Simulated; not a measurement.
# States layer by layer in two layers of W₂CO₂ MXene

The density of states of two layers of W₂CO₂ MXene, projected onto the atoms of each layer (PBE-D4, 24 × 24 k-points in the plane). Symbols along the top name the layers, the dashed line is the Fermi level. The brightest or darkest 1 % of values share one colour.

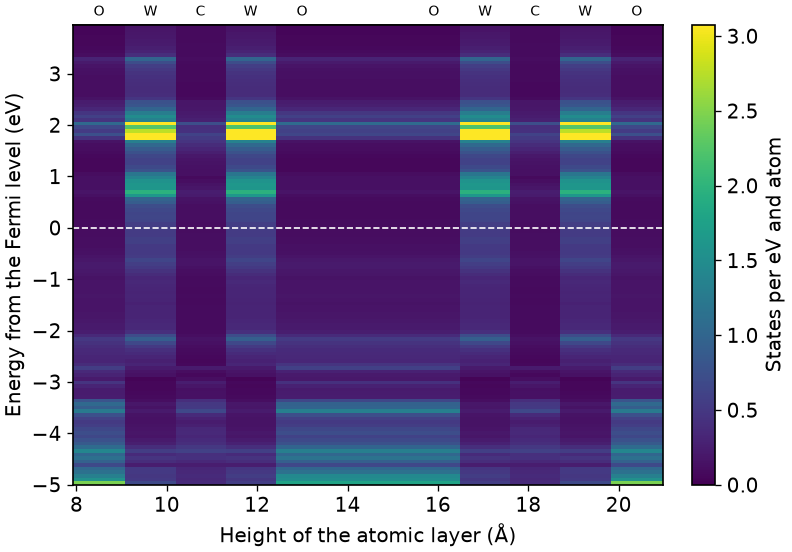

Within 1 eV of the Fermi level the W layers at 9.6, 11.9, 17.0 and 19.3 Å have the most states, 0.80 per eV and atom, and several layers, among them the O one at 13.0 Å, the fewest, 0.13. Spin–orbit coupling is left out. Whether such a sheet can be made isn't tested here.

Unless a measurement is named, the values are calculated.

Cost of the run (SCF and DOS, PBE-D4, W2CO2, 10 atoms, k-mesh 24×24×1, cutoff 420 eV): 2.8 min of wall time on 2 threads of Arm Neoverse N1, shared host.
